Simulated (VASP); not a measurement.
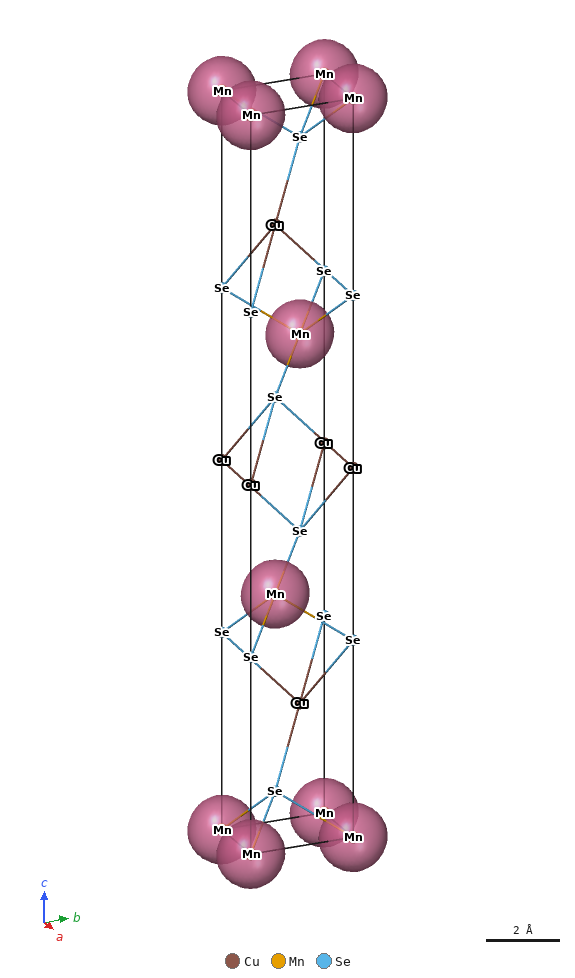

Figure 1: MnCuSe$_{2}$. Isosurface of the spin density at −0.2 e/Å³ (pink), seen slightly off an axis. Sticks mark near contacts.

Space group R-3m; a generated structure, not necessarily the stable one; built by placing these elements on a known structure type; not relaxed (largest force 1.7 eV/Å); computed pressure about −4 GPa in this cell; spin-polarised.

The calculation used VASP, VASP Kohn-Sham DFT of a periodic cell, LDA, DFT+U, VASP PAW LDA potentials, recommended.

Core electrons are frozen (PAW), and the valence fields are smoothed inside the atomic spheres.

Question: Where is the spin, and how is it ordered?

Answer: The spin density sits on Mn: −4.5 μB (×3) in one cell of 12 atoms, with smaller moments on Se (up to +0.21 μB): parallel moments, as they must be, since the calculation's own cell holds one magnetic site. The cell of the calculation (4 atoms) carries 4.1 μB of net spin moment.

The LDA+U single point behind this (4 atoms in its input) took 6.2 min of wall time on one MPI rank of Intel Xeon Platinum 8375C (Ice Lake). Launch command: `mpirun -np 1 vasp_std > vasp.out`. The host was shared with other jobs.
